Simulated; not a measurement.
## Electronic structure of ZrSe2 (slab) in real space

```xyz
6
Lattice="3.7546 0.0000 0.0000 -1.8773 3.2516 0.0000 0.0000 0.0000 23.8752" Properties=species:S:1:pos:R:3 pbc="T T T"
Zr    0.0000    0.0000    6.0939
Se    0.0000    2.1677    7.6876
Se    1.8773    1.0839    4.5000
Zr   -1.2516    2.8903   13.8913
Se    0.6257    1.8065   15.4852
Se    2.5031    0.7226   12.2976
```

A point of a scan over the structure, not its minimum; PAW files of the earlier set (soft_1).

All numbers below come from DFT PBE+D3(BJ), scalar-relativistic, plane waves, PAW.

The density is the valence pseudo-density of a PAW calculation; it isn't the true density close to the nuclei.

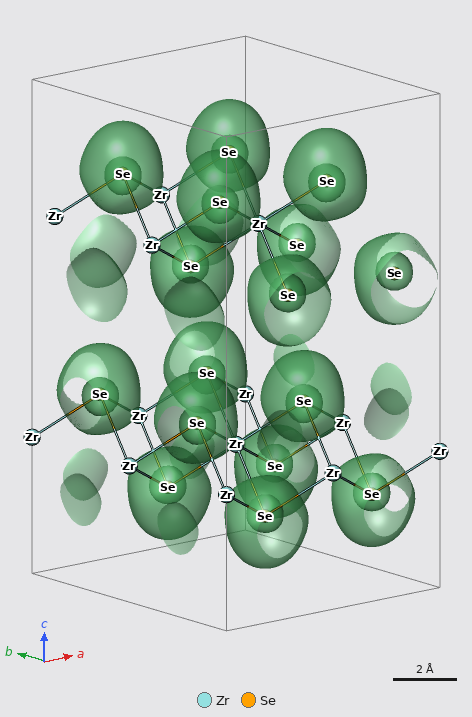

Figure 1. Isosurface of the ELF at 0.65 (green), seen at an oblique angle. Core shells and regions of very low density are left out. Sticks mark near contacts.

### Describe the localisation domains.

At this value the surface marks out four regions wrapped around Se (the valence shell of each), counted in one cell of 6 atoms. Counts are for one cell; the picture repeats the cell along the surface. Profiles from the grid: Zr–Se (2.69 Å): the ELF is about 0.45 at the midpoint.

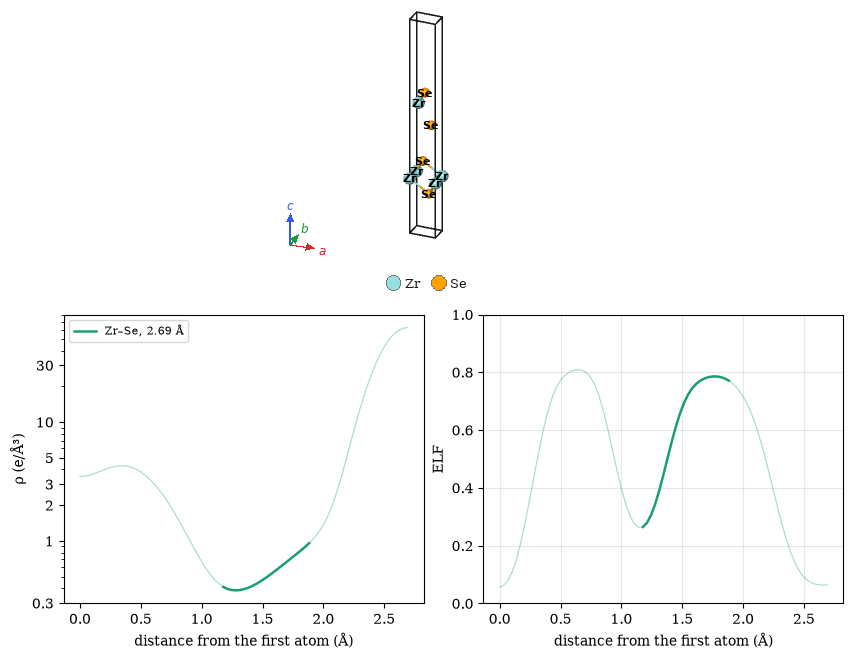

Figure 2. Valence pseudo-density and electron localisation function along straight lines between neighbouring atoms. Thin, pale parts lie inside the atomic spheres. The structure is drawn too.

### What can be read from the curves?

Zr–Se (2.69 Å): ρ is about 0.39 e/Å³ halfway; the ELF is about 0.45 at the midpoint.

### Does the calculation give a band gap?

It is gapped, with a Kohn–Sham gap of 0.38 eV on the k-point mesh (the band edges may lie off the mesh, which would make the gap smaller).

Run time: the PBE+D3(BJ) single point behind this (6 atoms in its input) needed 8.4 s on 2 threads of AMD EPYC 9R45 (Zen 5), with a peak memory of 0.74 GiB. The command was `dft run input.yaml --threads 2 --pin off --max-ram 6144MiB --backend cpu --events-out ev --progress --plain --runs-dir out`. The host was shared with other jobs. The program was a development build.
